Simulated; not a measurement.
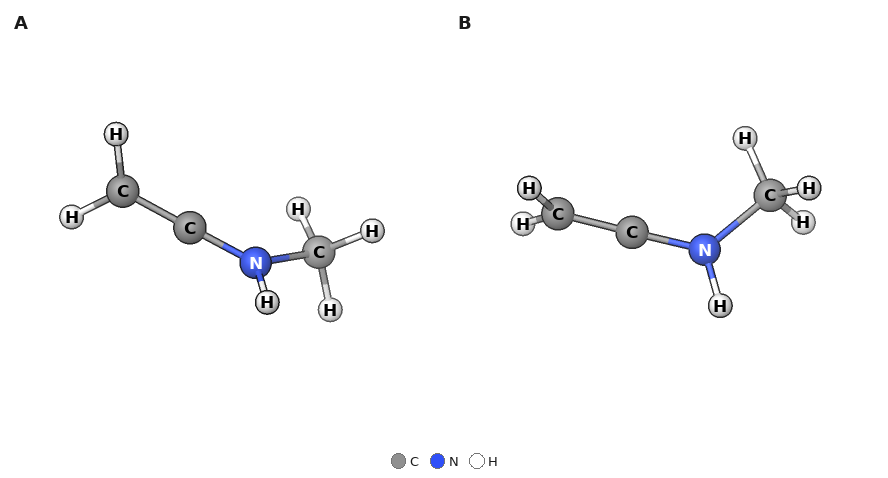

Atoms fade into the background with distance from the viewer. The species has charge +1 and is a spin singlet. The geometry was computed by an optimisation with PBE0-D4/def2-TZVP. No frequency run is at hand to confirm it as a minimum.

### Are A and B the same structure? If not, how do they differ?

Yes. They are the same structure, C3H6N (charge +1), seen from two directions. With point group Cs it is achiral, so its mirror image would be the same too.

Cost: the PBE0-D4/def2-TZVP run behind this (10 atoms in its input) took 24 s of wall time on 2 threads of Arm Neoverse V2. The host was shared, so the time is rough. The program was a development build.
